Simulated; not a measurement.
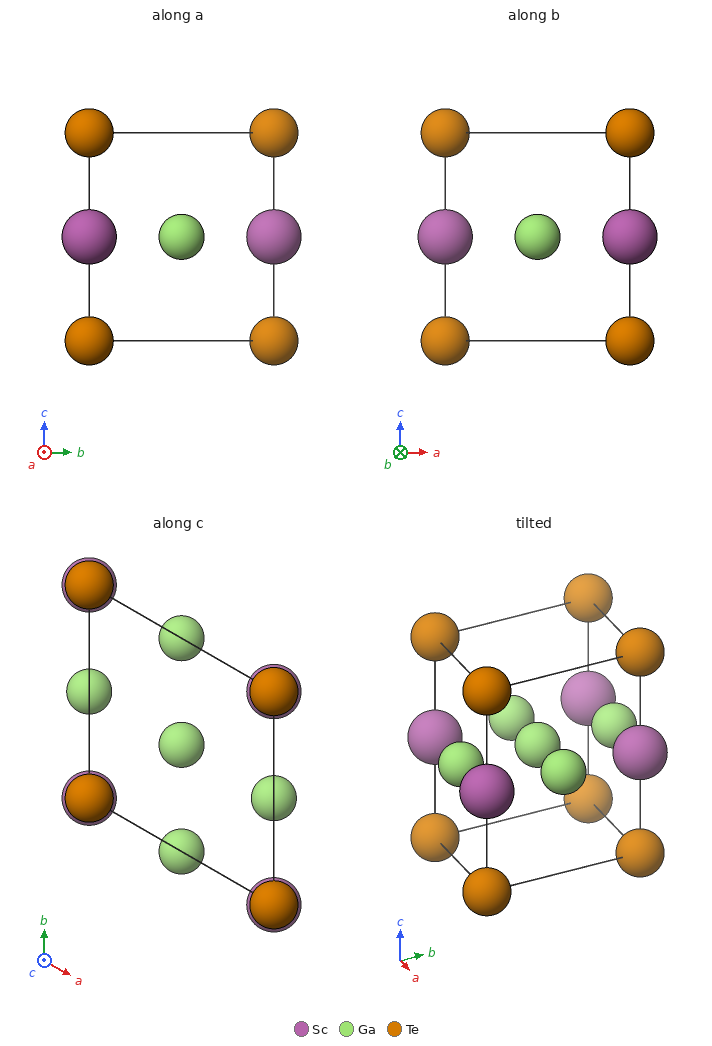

View along the a axis, along the b axis, along the c axis and slightly off an axis, drawn as a spheres-only model. The conventional unit cell is outlined; an atom on or near a face, edge or corner is repeated at each equivalent position.

Lattice parameters: a = 5.6363 Å, b = 5.6363 Å, c = 5.4983 Å, α = 90.000°, β = 90.000°, γ = 120.000°.

> Transcribe the picture into a CIF in P1 with every atom of the cell.

```cif
data_structure
_symmetry_space_group_name_H-M 'P 1'
_symmetry_Int_Tables_number 1
_cell_length_a 5.6363
_cell_length_b 5.6363
_cell_length_c 5.4983
_cell_angle_alpha 90.000
_cell_angle_beta 90.000
_cell_angle_gamma 120.000
_cell_volume 151.27
loop_
_atom_site_label
_atom_site_type_symbol
_atom_site_fract_x
_atom_site_fract_y
_atom_site_fract_z
_atom_site_occupancy
Sc1 Sc 0.0000 0.0000 0.5000 1
Ga1 Ga 0.5000 0.0000 0.5000 1
Ga2 Ga 0.0000 0.5000 0.5000 1
Ga3 Ga 0.5000 0.5000 0.5000 1
Te1 Te 0.0000 0.0000 0.0000 1
```

Origin of the cell: a random cell made by a generator, so it need not be a real form of the compound. Earlier steps of the study may have refined or changed the cell and positions. The program was used for an electronic-structure calculation on it.

The PBE single point behind this (5 atoms in its input) needed 36 s of wall time on one thread of Arm Neoverse V1, with a peak memory of 0.55 GiB. Command: `dft run input.yaml --threads 1 --pin off --max-ram 2560MiB --backend cpu --events-out ev --progress --plain --runs-dir out`. The host was shared, and the program was a development build.
